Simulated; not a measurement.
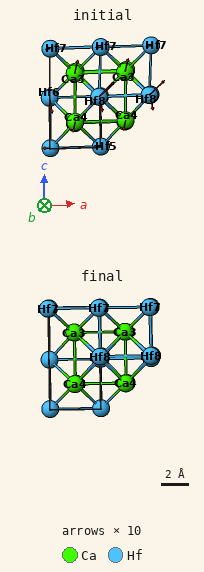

The structure of crystalline CaHf (a generated structure, set up in P1) (coarse preliminary run) before (top) and after (bottom) a relaxation, at one scale. The red arrows give the displacements (the part carried along by the change of the cell is left out), magnified 10 times.

The picture is a ball-and-stick view of the cell of the calculation, repeated 2 × 1 × 1 with one cell outlined, seen along the b axis.

Level of theory: DFT PBE, scalar-relativistic, plane waves, PAW. Set-up: plane-wave cutoff 420 eV; k-point mesh 6 × 4 × 4; occupations gaussian; smearing width 0.2 eV; no spin polarisation; cell and atoms relaxed; force threshold 0.025 eV/Å; at most 60 steps.

What changed between the two?

The run was cut off at its time limit before the relaxation converged, so the last structure is only a point on the way. The largest move relative to the cell is that of a Hf atom, 0.17 Å roughly along [3 1 2]. By element the largest moves are Hf 0.17 Å, Ca 0.13 Å. The drawn cell changes as follows: a 3.795 → 3.824 Å (+0.8 %), b 7.622 → 7.693 Å (+0.9 %), c 7.620 → 7.700 Å (+1.0 %), α 90.4° → 90.0°, β 88.1° → 90.2°, γ 91.2° → 89.9°; the volume changes by +2.9 %. Among the contacts that change: Ca–Hf 3.081 → 3.367 Å, Ca–Ca 3.660 → 3.883 Å, Ca–Ca 3.758 → 3.976 Å, Ca–Hf 3.489 → 3.290 Å. The space group stays P1 (No. 1). After 2 geometry steps the energy has fallen by 29.2 meV per atom. The largest force component goes from 0.52 to 0.23 eV/Å. The pressure goes from 1.36 to −0.10 GPa. Cost: 9.6 min on 1 thread of Arm Neoverse V1 (shared host), peak memory 0.89 GiB.
